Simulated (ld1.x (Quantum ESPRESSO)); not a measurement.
# Pseudopotential generation for copper: TM, PBEsol

Do these settings give a usable potential? It is generated, then checked for transferability, scattering, ghosts and hardness.

Method: ld1.x (Quantum ESPRESSO) 7.5, PBEsol, scalar-relativistic.

## 1. The design

Typed settings, in words:

* element: copper (Cu, Z = 29)
* type: norm-conserving Troullier–Martins (Kleinman–Bylander form)
* frozen core: [Ar]
* valence charge: 11
* reference configuration: 3d9 4s2 4p0
* partial waves: 4s (bound): rc 2.20 bohr; 4p (bound, empty): rc 1.95 bohr; 3d (bound): rc 1.40 bohr
* local potential: all-electron potential smoothed inside 1.70 bohr (lloc = -1)
* core correction: not asked for

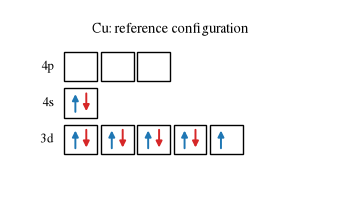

The outer shells as boxes. The arrows follow Hund's rule for the drawing; the calculation itself is spin-unpolarised.

## 2. Generation

Input file Cu.in:

```
 &input
   title='Cu', zed=29., rel=1, dft='PBESOL', iswitch=3,
   config='[Ar] 3d9 4s2 4p0',
   nld=3, rlderiv=2.40, eminld=-3.0, emaxld=5.0, deld=0.02
 /
 &inputp
   pseudotype=2, tm=.true., lloc=-1, rcloc=1.70,
   nlcc=.false.,
   file_pseudopw='Cu.UPF', file_wfcaegen='ae.wfc', file_wfcncgen='nc.wfc', file_beta='beta', file_chi='chi'
 /
3
4S  1  0   2.00   0.00  2.20  2.20  0.0
4P  2  1   0.00   0.00  1.95  1.95  0.0
3D  3  2   9.00   0.00  1.40  1.40  0.0
 &test
   configts(1)='3d9 4s2 4p0'
 /
```

Started as:

```bash
ld1.x < Cu.in > Cu.out
```

The output, Cu.out (without the banner and most projector matrices):

```text
     Program LD1 v.7.5
     --------------------------- All-electron run ----------------------------

     Cu
     scalar relativistic calculation

     atomic number is 29.00
     dft =PBESOL   lsd =0 sic =0 latt =0  beta=0.20 tr2=1.0E-14
     Exchange-correlation= PBESOL
                           (   1   4  10   8   0   0   0)
     mesh =1199 r(mesh) = 100.25372 a.u. xmin = -7.00 dx = 0.01250
     1 Ry =  13.60569312 eV, c = 137.03599908

     n l     nl                  e(Ry)          e(Ha)          e(eV)
     1 0     1S 1( 2.00)      -650.3303      -325.1652     -8848.1949
     2 0     2S 1( 2.00)       -78.4411       -39.2206     -1067.2459
     2 1     2P 1( 6.00)       -67.7778       -33.8889      -922.1643
     3 0     3S 1( 2.00)        -8.7979        -4.3989      -119.7012
     3 1     3P 1( 6.00)        -5.6717        -2.8358       -77.1668
     3 2     3D 1( 9.00)        -0.7016        -0.3508        -9.5458
     4 0     4S 1( 2.00)        -0.4286        -0.2143        -5.8314
     4 1     4P 1( 0.00)        -0.0834        -0.0417        -1.1347

     final scf error:  7.1E-15 reached in  32 iterations

     Etot =   -3306.836563 Ry,   -1653.418281 Ha,  -44991.803480 eV

     Ekin =    3355.723488 Ry,    1677.861744 Ha,   45656.943987 eV
     Encl =   -7955.520497 Ry,   -3977.760249 Ha, -108240.370520 eV
     Eh   =    1424.778840 Ry,     712.389420 Ha,   19385.103666 eV
     Exc  =    -131.818394 Ry,     -65.909197 Ha,   -1793.480614 eV

     normalization and overlap integrals

     s(1S/1S) =  1.000000  <r> =   0.0522  <r2> =    0.0037  r(max) =   0.0341
     s(2S/2S) =  1.000000  <r> =   0.2354  <r2> =    0.0654  r(max) =   0.1960
     s(2P/2P) =  1.000000  <r> =   0.2065  <r2> =    0.0523  r(max) =   0.1585
     s(3S/3S) =  1.000000  <r> =   0.7098  <r2> =    0.5825  r(max) =   0.6112
     s(3P/3P) =  1.000000  <r> =   0.7448  <r2> =    0.6559  r(max) =   0.6189
     s(3D/3D) =  1.000000  <r> =   0.9586  <r2> =    1.2501  r(max) =   0.5961
     s(4S/4S) =  1.000000  <r> =   2.7154  <r2> =    8.6447  r(max) =   2.1602
     s(4P/4P) =  1.000000  <r> =   4.3083  <r2> =   22.8730  r(max) =   3.1040

     ------------------------ End of All-electron run ------------------------

     --------------------- Generating NC pseudopotential ---------------------

      Generating local potential from pseudized AE potential:
      Matching radius rcloc =   1.7000

      Local pseudo, rcloc= 1.704 Estimated cut-off energy=     8.51 Ry

      Wfc   4S  rcut= 2.187  Using Troullier-Martins method

      Wfc   4P  rcut= 1.930  Using Troullier-Martins method

      Wfc   3D  rcut= 1.395  Using Troullier-Martins method

     ------------------- End of pseudopotential generation -------------------

     [... the all-electron block is printed once more ...]


     Computing logarithmic derivative in   2.40241
     Message from routine run_pseudo:
     Warning: convergence not achieved
     Computing logarithmic derivative in   2.40241
     Computing the partial wave expansion
     R is outside the sphere for l=    0 j= 0.00
     R is outside the sphere for l=    1 j= 0.00
     R is outside the sphere for l=    2 j= 0.00

     ---------------------- Testing the pseudopotential ----------------------

     Cu
     scalar relativistic calculation

     atomic number is 29.00   valence charge is 11.00
     dft =PBESOL   lsd =0 sic =0 latt =0  beta=0.20 tr2=1.0E-14
     mesh =1199 r(mesh) = 100.25372 xmin = -7.00 dx = 0.01250

     n l     nl             e AE (Ry)        e PS (Ry)    De AE-PS (Ry)
     3 2     3D   1( 9.00)       -0.70160       -0.70161        0.00000
     1 0     4S   1( 2.00)       -0.42860       -0.42860        0.00000
     2 1     4P   1( 0.00)       -0.08340       -0.08340       -0.00000

     eps = 1.7E-11  iter =201

     Etot =   -3306.836563 Ry,   -1653.418281 Ha,  -44991.803480 eV
     Etotps =   -95.445306 Ry,     -47.722653 Ha,   -1298.599543 eV

     Ekin =     134.510644 Ry,      67.255322 Ha,    1830.110550 eV
     Encl =    -221.287048 Ry,    -110.643524 Ha,   -3010.763666 eV
     Ehrt =      92.772467 Ry,      46.386234 Ha,    1262.233717 eV
     Ecxc =     -14.724237 Ry,      -7.362118 Ha,    -200.333448 eV
     Epseu=     -86.717133 Ry,     -43.358566 Ha,   -1179.846696 eV

     ---------------------- End of pseudopotential test ----------------------
```

Run time: 4.2 s. Hardware: 1 thread, shared host. (Generation and the later configuration tests together.)

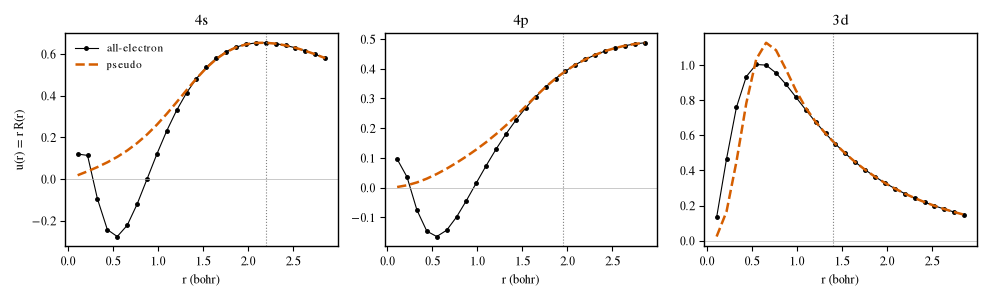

All-electron and pseudo partial waves (4s, 4p, 3d), with the matching radii dotted. The curves join 26 sampled radii, too few to resolve the innermost nodes.

## 3. Transferability test

Input file Cu.test.in:

```
 &input
   title='Cu', zed=29., rel=1, dft='PBESOL', iswitch=2,
   config='[Ar] 3d9 4s2 4p0'
 /
 &test
   file_pseudo='Cu.UPF', nconf=8,
   configts(1)='3d9 4s2 4p0',
   configts(2)='3d10 4s1 4p0',
   configts(3)='3d10 4s0 4p0',
   configts(4)='3d9 4s0 4p0',
   configts(5)='3d7 4s0 4p0',
   configts(6)='3d10 4s0 4p1',
   configts(7)='3d9 4s1 4p1',
   configts(8)='3d9 4s1 4p0'
 /
```

Started as:

```bash
ld1.x < Cu.test.in > Cu.test.out
```

Cu.test.out, the pseudopotential blocks, each with the warnings that came before it:

```text
     Warning: convergence not achieved
     ---------------------- Testing the pseudopotential ----------------------

     Cu
     scalar relativistic calculation

     atomic number is 29.00   valence charge is 11.00
     dft =PBESOL   lsd =0 sic =0 latt =0  beta=0.20 tr2=1.0E-14
     mesh =1199 r(mesh) = 100.25372 xmin = -7.00 dx = 0.01250

     n l     nl             e AE (Ry)        e PS (Ry)    De AE-PS (Ry)
     3 2     3D   1( 9.00)       -0.70160       -0.70161        0.00000
     1 0     4S   1( 2.00)       -0.42860       -0.42860        0.00000
     2 1     4P   1( 0.00)       -0.08340       -0.08340       -0.00000

     eps = 7.3E-11  iter =201

     Etot =   -3306.836563 Ry,   -1653.418281 Ha,  -44991.803480 eV
     Etotps =   -95.445306 Ry,     -47.722653 Ha,   -1298.599543 eV

     Ekin =     134.510644 Ry,      67.255322 Ha,    1830.110550 eV
     Encl =    -221.287048 Ry,    -110.643524 Ha,   -3010.763666 eV
     Ehrt =      92.772467 Ry,      46.386234 Ha,    1262.233717 eV
     Ecxc =     -14.724237 Ry,      -7.362118 Ha,    -200.333448 eV
     Epseu=     -86.717133 Ry,     -43.358566 Ha,   -1179.846696 eV

     ---------------------- End of pseudopotential test ----------------------

     Warning: convergence not achieved
     ---------------------- Testing the pseudopotential ----------------------

     Cu
     [...]
     n l     nl             e AE (Ry)        e PS (Ry)    De AE-PS (Ry)
     3 2     3D   1(10.00)       -0.37181       -0.36402       -0.00779  !
     1 0     4S   1( 1.00)       -0.33866       -0.34343        0.00477
     2 1     4P   1( 0.00)       -0.04672       -0.04844        0.00172

     eps = 7.9E-12  iter =201

     Etot =   -3306.982469 Ry,   -1653.491235 Ha,  -44993.788637 eV
     Etotps =   -95.583997 Ry,     -47.791998 Ha,   -1300.486527 eV
     dEtot_ae =      -0.145906 Ry
     dEtot_ps =      -0.138691 Ry,   Delta E=      -0.007216 Ry

     [...]
     ---------------------- End of pseudopotential test ----------------------

     ---------------------- Testing the pseudopotential ----------------------

     Cu
     [...]
     n l     nl             e AE (Ry)        e PS (Ry)    De AE-PS (Ry)
     3 2     3D   1(10.00)       -1.00265       -0.98923       -0.01342  !
     1 0     4S   1( 0.00)       -0.86543       -0.87186        0.00643  !
     2 1     4P   1( 0.00)       -0.46986       -0.47497        0.00511  !

     eps = 1.1E-15  iter =  9

     Etot =   -3306.386894 Ry,   -1653.193447 Ha,  -44985.685432 eV
     Etotps =   -94.982483 Ry,     -47.491242 Ha,   -1292.302516 eV
     dEtot_ae =       0.449668 Ry
     dEtot_ps =       0.462823 Ry,   Delta E=      -0.013155 Ry

     [...]
     ---------------------- End of pseudopotential test ----------------------

     ---------------------- Testing the pseudopotential ----------------------

     Cu
     [...]
     n l     nl             e AE (Ry)        e PS (Ry)    De AE-PS (Ry)
     3 2     3D   1( 9.00)       -2.17590       -2.16597       -0.00994  !
     1 0     4S   1( 0.00)       -1.62772       -1.62613       -0.00159
     2 1     4P   1( 0.00)       -1.11166       -1.11168        0.00002

     eps = 6.4E-15  iter =  7

     Etot =   -3304.820424 Ry,   -1652.410212 Ha,  -44964.372515 eV
     Etotps =   -93.429385 Ry,     -46.714692 Ha,   -1271.171539 eV
     dEtot_ae =       2.016139 Ry
     dEtot_ps =       2.015921 Ry,   Delta E=       0.000218 Ry

     [...]
     ---------------------- End of pseudopotential test ----------------------

     Warning: n=1, l=0 expected 0 nodes, found 1
     ---------------------- Testing the pseudopotential ----------------------

     Cu
     [...]
     n l     nl             e AE (Ry)        e PS (Ry)    De AE-PS (Ry)
     3 2     3D   1( 7.00)       -5.21100       -5.26898        0.05798  !
     1 0     4S   1( 0.00)       -3.51383       -3.71931        0.20549  !
     2 1     4P   1( 0.00)       -2.79501       -2.83632        0.04131  !

     eps = 8.2E-15  iter =  8

     Etot =   -3297.568566 Ry,   -1648.784283 Ha,  -44865.705963 eV
     Etotps =   -86.139208 Ry,     -43.069604 Ha,   -1171.983635 eV
     dEtot_ae =       9.267997 Ry
     dEtot_ps =       9.306098 Ry,   Delta E=      -0.038101 Ry

     [...]
     ---------------------- End of pseudopotential test ----------------------

     ---------------------- Testing the pseudopotential ----------------------

     Cu
     [...]
     n l     nl             e AE (Ry)        e PS (Ry)    De AE-PS (Ry)
     3 2     3D   1(10.00)       -0.52760       -0.51467       -0.01294  !
     1 0     4S   1( 0.00)       -0.44536       -0.44902        0.00366
     2 1     4P   1( 1.00)       -0.12525       -0.12647        0.00122

     eps = 7.2E-15  iter = 13

     Etot =   -3306.675972 Ry,   -1653.337986 Ha,  -44989.618536 eV
     Etotps =   -95.274682 Ry,     -47.637341 Ha,   -1296.278084 eV
     dEtot_ae =       0.160590 Ry
     dEtot_ps =       0.170624 Ry,   Delta E=      -0.010034 Ry

     [...]
     ---------------------- End of pseudopotential test ----------------------

     Warning: convergence not achieved
     ---------------------- Testing the pseudopotential ----------------------

     Cu
     [...]
     n l     nl             e AE (Ry)        e PS (Ry)    De AE-PS (Ry)
     3 2     3D   1( 9.00)       -0.85280       -0.85099       -0.00182
     1 0     4S   1( 1.00)       -0.52567       -0.52549       -0.00018
     2 1     4P   1( 1.00)       -0.15459       -0.15456       -0.00003

     eps = 3.5E-11  iter =201

     Etot =   -3306.478047 Ry,   -1653.239023 Ha,  -44986.925620 eV
     Etotps =   -95.086809 Ry,     -47.543404 Ha,   -1293.721939 eV
     dEtot_ae =       0.358516 Ry
     dEtot_ps =       0.358497 Ry,   Delta E=       0.000019 Ry

     [...]
     ---------------------- End of pseudopotential test ----------------------

     Warning: convergence not achieved
     ---------------------- Testing the pseudopotential ----------------------

     Cu
     [...]
     n l     nl             e AE (Ry)        e PS (Ry)    De AE-PS (Ry)
     3 2     3D   1( 9.00)       -1.38821       -1.38342       -0.00479
     1 0     4S   1( 1.00)       -0.99845       -0.99850        0.00005
     2 1     4P   1( 0.00)       -0.56024       -0.56060        0.00035

     eps = 3.5E-12  iter =201

     Etot =   -3306.129453 Ry,   -1653.064727 Ha,  -44982.182763 eV
     Etotps =   -94.738084 Ry,     -47.369042 Ha,   -1288.977294 eV
     dEtot_ae =       0.707110 Ry
     dEtot_ps =       0.707222 Ry,   Delta E=      -0.000113 Ry

     [...]
     ---------------------- End of pseudopotential test ----------------------
```

Excitation and ionisation energies from 3d9 4s2 4p0, with the error of the potential. A star marks tests that logged a warning.

```tsv
valence configuration	charge	ΔE all-electron (eV)	error AE − PS (meV)
3d10 4s1 4p0 *	0	-1.985	-98
3d10 4s0 4p0	+1	6.118	-179
3d9 4s0 4p0	+2	27.431	+3.0
3d7 4s0 4p0 *	+4	126.098	-518
3d10 4s0 4p1	0	2.185	-137
3d9 4s1 4p1 *	0	4.878	+0.3
3d9 4s1 4p0 *	+1	9.621	-1.5
```

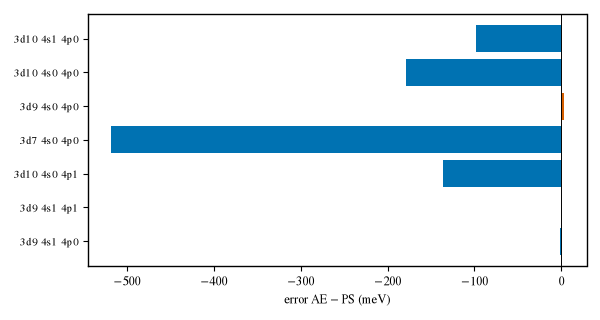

Error of the potential in each test configuration.

## 4. Logarithmic derivatives

Taken from the files of the generation run. The phase is arctan(r·u′/u) with u = r·R, unwrapped, with energies in Ry. A pole is an energy at which the radial function vanishes at the test radius. The pseudo phase is shifted by a multiple of π to meet the all-electron one at the reference energy. Levels narrower than the energy grid can be missing from the poles. The last column is the largest difference on the grid between −1 and +1 Ry.

```tsv
channel	radius (bohr)	reference (Ry)	poles AE	poles PS	window around the reference with phases within 0.05 rad (Ry)	largest difference near zero (rad)
s	2.40	-0.43	1.63	1.15, 2.50	below 1.0	0.035
p	2.40	-0.08	2.79	2.33	below 2.2	0.022
d	2.40	-0.70	-0.59, 4.84	-0.59	below 1.3	0.019
```

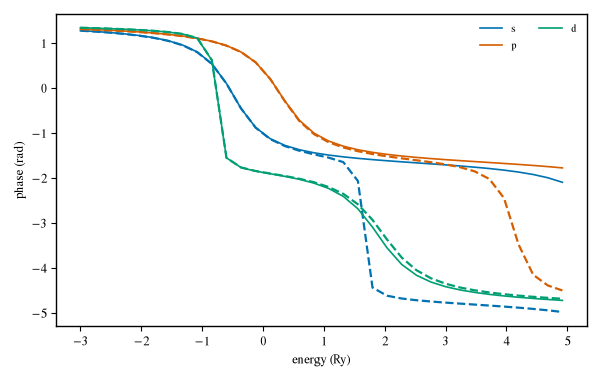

All-electron (solid) and pseudo (dashed) phases against energy.

## 5. Plane-wave convergence, by spherical Bessel functions

This step uses the generator's waves and projectors in a separate script. Basis: spherical Bessel functions vanishing at 20 bohr, q² up to the cutoff; potential fixed at the reference.

All-electron valence levels (Ry): 4s -0.4286, 4p -0.0834, 3d -0.7016. The lowest levels of each channel (Ry) by cutoff; the last column sums, over occupied levels, occupation times the distance from the level at 400 Ry. A positive value at high cutoff is not a bound level.

| cutoff (Ry) | s #1 | p #1 | d #1 | f #1 | Σ f·Δε (mRy) |
| --- | --- | --- | --- | --- | --- |
| 8 | -0.4226 | -0.0824 | 0.0655 | 0.1142 | 6915.7 |
| 15 | -0.4269 | -0.0829 | 0.0653 | 0.1142 | 6905.9 |
| 25 | -0.4281 | -0.0832 | 0.0652 | 0.1142 | 6902.3 |
| 40 | -0.4285 | -0.0833 | 0.0647 | 0.1142 | 6897.1 |
| 55 | -0.4286 | -0.0834 | 0.0482 | 0.1142 | 6748.0 |
| 80 | -0.4286 | -0.0834 | -0.4931 | 0.1142 | 1876.8 |
| 110 | -0.4286 | -0.0834 | -0.6876 | 0.1142 | 125.9 |
| 140 | -0.4286 | -0.0834 | -0.7010 | 0.1142 | 5.3 |
| 160 | -0.4286 | -0.0834 | -0.7012 | 0.1142 | 3.7 |
| 230 | -0.4286 | -0.0834 | -0.7015 | 0.1142 | 1.2 |
| 260 | -0.4286 | -0.0834 | -0.7016 | 0.1142 | 0.4 |
| 350 | -0.4286 | -0.0834 | -0.7016 | 0.1142 | 0.0 |
| 400 | -0.4286 | -0.0834 | -0.7016 | 0.1142 | 0.0 |

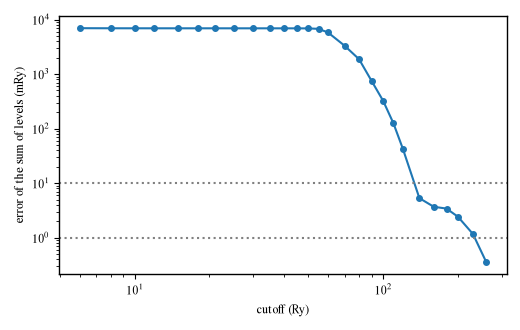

Occupation-weighted error of the valence levels against the cutoff; the dotted lines mark 10 and 1 mRy.

The sum stays within 10 mRy from 140 Ry and within 1 mRy from 260 Ry. The sum leaves out empty levels, which can need more. Ghost test: no level below the all-electron spectrum of its channel (s, p, d, f tested).

## 6. Summary of results

| quantity | value |
| --- | --- |
| cutoffs for 10 and 1 mRy, occupied levels | 140 Ry and 260 Ry |
| bound ghosts | none found |
| largest test error (AE − PS) | -518 meV, for 3d7 4s0 4p0 (one of 5 tests with a warning) |
| largest phase difference near zero energy, channels read | 0.035 rad |

**Reading.** By total energies transferability is poor: the largest error is 518 meV on 126.1 eV, for 3d7 4s0 4p0. That test lies far up in energy; among those under 40 eV, nearer to bonding, the largest error is 179 meV. It counts as very hard, with 140 Ry needed at the looser tolerance. The slowest occupied level is 3d: taken alone it needs 140 Ry to come within 1 mRy, against 21 Ry for 4s. The Bessel-basis test finds no level below the valence levels. Near zero energy the largest phase difference among the channels read is 0.03 rad, in the s channel.
